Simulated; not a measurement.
This input was run:

```
crystal:
  lattice:
    - [9.40795616, -0.00626936, -0.05601141]
    - [-0.79621662, 6.73962412, 0.08209642]
    - [-2.61918174, -2.17116046, 6.13897513]
  atoms:
    - { symbol: S, position: [0.34952, 0.736671, 0.609672] }
    - { symbol: S, position: [0.652499, 0.269076, 0.401714] }
    - { symbol: S, position: [0.012518, 0.328467, 0.341291] }
    - { symbol: S, position: [0.994376, 0.674981, 0.664591] }
    - { symbol: Na, position: [0.997755, 0.990879, 0.001847] }
    - { symbol: S, position: [0.502256, 0.502521, 0.991785] }
    - { symbol: S, position: [0.320015, 0.222504, 0.527281] }
    - { symbol: S, position: [0.68311, 0.786467, 0.469203] }
    - { symbol: Zr, position: [0.233143, 0.513991, 0.744988] }
    - { symbol: Zr, position: [0.762137, 0.5103, 0.270197] }
    - { symbol: S, position: [0.114406, 0.254745, 0.84967] }
    - { symbol: S, position: [0.887684, 0.719999, 0.149727] }
    - { symbol: S, position: [0.721326, 0.204679, 0.941118] }
    - { symbol: S, position: [0.294032, 0.801546, 0.066045] }
    - { symbol: Ag, position: [0.505181, 0.995913, 0.495851] }
kpoints:
  mp_grid: { grid: [2, 3, 3], shift: [0.0, 0.0, 0.0] }
magnetization:
  spin_polarized: false
scf:
  occupations: { method: fermi_dirac }
  lower_state_search: "off"
  max_iter: 200
hamiltonian:
  pseudopotentials: { kind: paw }
  xc: r2scan
basis:
  ecutwfc: 500
  fft_grid_basis: typed
output:
  forces: true
  stress: true
  eigenvalues: true
  bader: true
  populations: true
  elf: true
  write_potential: true
  volumetric_format: npy
  dos:
    e_range: [-12, 8]
    de: 0.05
    projected: { site_lists: { Ag: [Ag], Na: [Na], S: [S], Zr: [Zr] } }
    method: { smearing: { sigma: 0.1, scheme: gaussian } }
checkpoint:
  read: saved_state
```

Predict the main features of the density of states.

It is a metal. The density of states at the Fermi level is about 18 per eV and cell (mean within 0.25 eV), or 1.2 per atom. By projected weight, the states within 0.3 eV of the Fermi level are S 3p almost alone. Over the range shown, the centre of the Ag 4d weight lies 4.0 eV below the Fermi level, and the shell is essentially full.

The structure was built from a prototype or by substitution, so it need not be a known phase. The atoms aren't at rest in this cell (largest force 2.3 eV/Å), so the relaxed material can differ. The run has no spin polarisation, and a density of states this high at the Fermi level may favour a magnetic state.

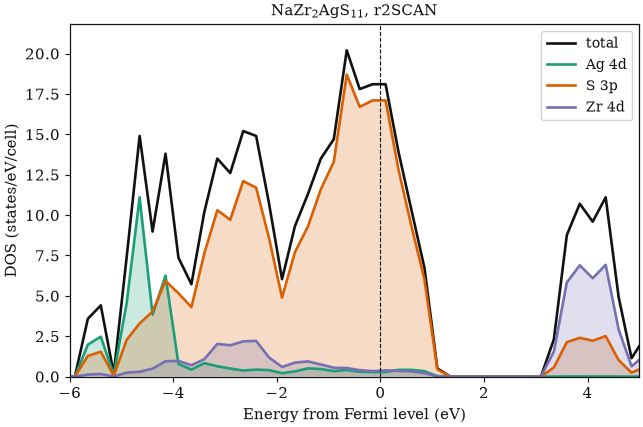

Density of states. Energies are counted from the Fermi level. The partial curves are projected on Löwdin-orthogonalised atomic shells.

Simulated data, not a measurement (program: the program).

Time and hardware: the run behind this (15 atoms in its input) took 3 min (wall time) on one thread (processor not recorded). The program was a development build.
